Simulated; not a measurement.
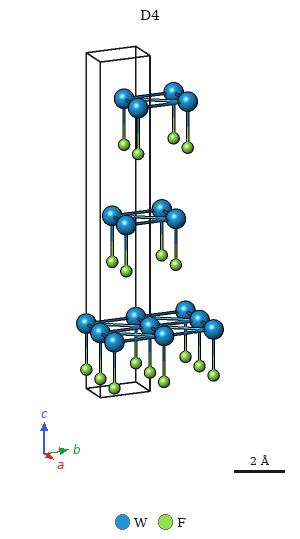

Crystalline WF (a generated structure, set up in R3m), relaxed (cell and atoms) with several dispersion corrections. The picture shows the result with D4. The picture is a ball-and-stick view of the conventional cell (3 times the calculation's cell), repeated 2 × 2 × 1 with one cell outlined, seen slightly off an axis. Lengths and directions refer to the drawn axes.

Computed with an electronic-structure code: PBE, built-in PAW. Settings: plane-wave cutoff 420 eV; k-point mesh 11 × 11 × 11; occupations fermi-dirac; smearing width 0.05 eV; no spin polarisation; cell and atoms relaxed; force threshold 0.01 eV/Å.

```
dispersion correction  volume (Å³/atom)  a (Å)   c (Å)
           D3(BJ)-ATM                 ?      ?       ?
                   D4            14.743  2.720  13.801
               D3(BJ)            14.737  2.720  13.797
                 none            16.241  2.738  15.012
```

### Estimate the missing row from the others, and compare with the calculation.

With D3(BJ)-ATM the volume falls between D4 (14.743) and none (16.241). The calculation gives 14.880 Å³/atom (a = 2.723 Å, c = 13.904 Å). In order of volume: D3(BJ) ≈ D4 < D3(BJ)-ATM < none; the spread is 10.2 %.

Whether another phase lies lower wasn't checked.

Timing: 4 timed runs behind this (inputs of 2 atoms) needed 39 to 44 s of wall time each, on 2 threads of Arm Neoverse V2. Of these: PBE+D3(BJ) cell relaxation, 39 s; PBE cell relaxation, 40 s; PBE+D4 cell relaxation, 40 s. This isn't a like-for-like benchmark. The hosts were shared, and the program was a development build.
